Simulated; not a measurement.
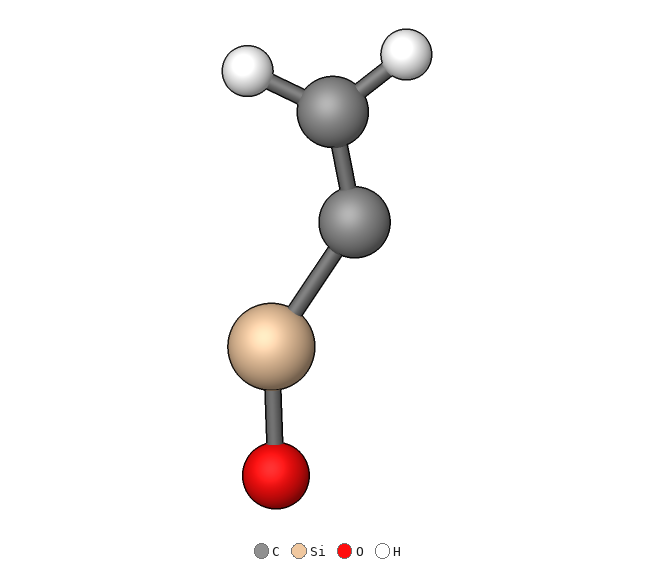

The computed structure is the end point of a PBE0-D4/def2-TZVP optimisation. No frequency run is at hand to confirm it as a minimum. Properties computed with RKS PBE0-D4/def2-TZVPP.

Computed properties:

The species is C2H2OSi.
- HOMO energy (Kohn–Sham orbital): −7.03 eV
- LUMO energy (Kohn–Sham orbital): −2.91 eV
- HOMO–LUMO gap: 4.12 eV

Timing: the PBE0-D4/def2-TZVPP run behind this (6 atoms in its input) took 1.3 s (wall time) on 2 threads of Intel Xeon 6975P-C. The host was shared, so the time is rough. The program was a development build.
